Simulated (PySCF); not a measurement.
**C₄H₇NO: density, localisation and related maps**

Input file:

```
{"job": {"kind": "nmr", "xc": "PBE0", "basis": "pcSseg-1", "pop": false}, "charge": 0, "multiplicity": 1}
C      2.101515    -0.481418    -0.180238
N      0.675503    -0.435996    -0.471105
C     -0.142235     0.546169    -0.238662
C     -1.569348     0.425947    -0.426664
C     -2.169163     0.190967     0.824010
O     -1.509481    -0.051740     1.857647
H      2.662378    -0.784821    -1.076340
H      2.291774    -1.204952     0.626733
H      2.436259     0.512307     0.143508
H      0.214299    -1.288453    -0.800869
H      0.367038     1.448491     0.160283
H     -2.068381     0.898447    -1.276852
H     -3.290158     0.225053     0.858550
```

Command:

```sh
OMP_NUM_THREADS=1 python ens_run.py task.json out
```

Geometry: B3LYP-D3(BJ)/def2-SVP.

Method: PySCF, PBE0/pcSseg-1, SCF density, gas phase, non-relativistic.

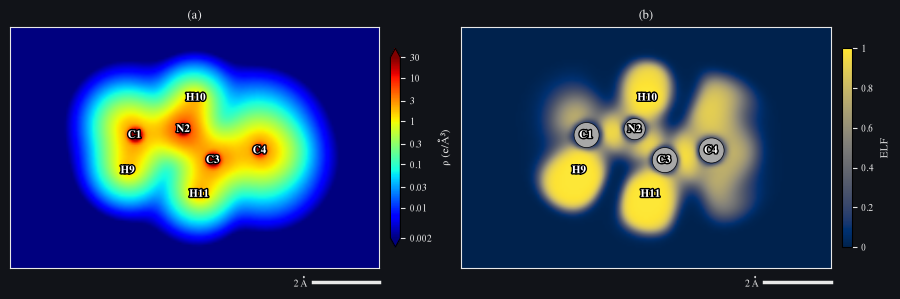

Figure 1. (a) electron density; (b) ELF on the plane of atoms C1, N2 and C3. Grey discs cover the atomic cores in the ELF map.

Read the bonding off the picture.

Answer. The section cuts through C, N and H sites.
C–N (1.30 Å): the density is about 2.6 e/Å³ at the midpoint; the ELF peaks at about 0.90 between the atoms; a covalent bond.
N–H (1.02 Å): ρ at the midpoint is about 2.9 e/Å³; the ELF climbs to about 1 towards the hydrogen, as it does in any bond to H (an ordinary covalent bond to hydrogen).
C–N (1.46 Å): ρ is about 1.9 e/Å³ halfway; the ELF peaks at about 0.95 between the atoms: localised, covalent bonding.
C–H (1.10 Å): ρ at the midpoint is about 2 e/Å³; the ELF climbs to about 1 towards the hydrogen: a covalent bond by its length.

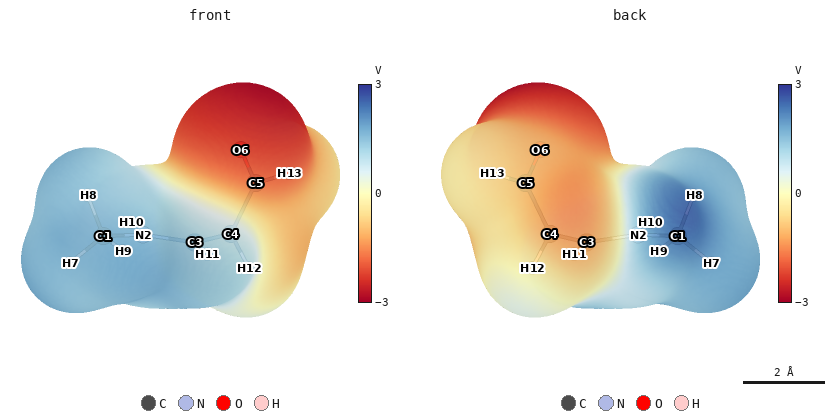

Figure 2. The molecular electrostatic potential painted on the density surface at 0.002 e/bohr³, seen from the front and from behind; the colour scale runs from red (negative) to blue (positive).

Which sites attract a positive test charge, and which a negative one?

Answer. A positive charge is drawn to the negative regions and a negative charge to the positive ones. The most negative region (about −2.9 V) lies over O6, the most positive (about +2.5 V) over H10. O6 is a likely acceptor of a hydrogen bond.

How polar is the molecule by this calculation?

Answer. Its dipole moment is 7.29 D.

The PBE0/pcSseg-1 NMR shielding run behind this (13 atoms in its input) needed 11 s of wall time on one thread of AMD EPYC 9R14, with a peak memory of 0.67 GiB. The host was shared with other jobs, which can slow a run.
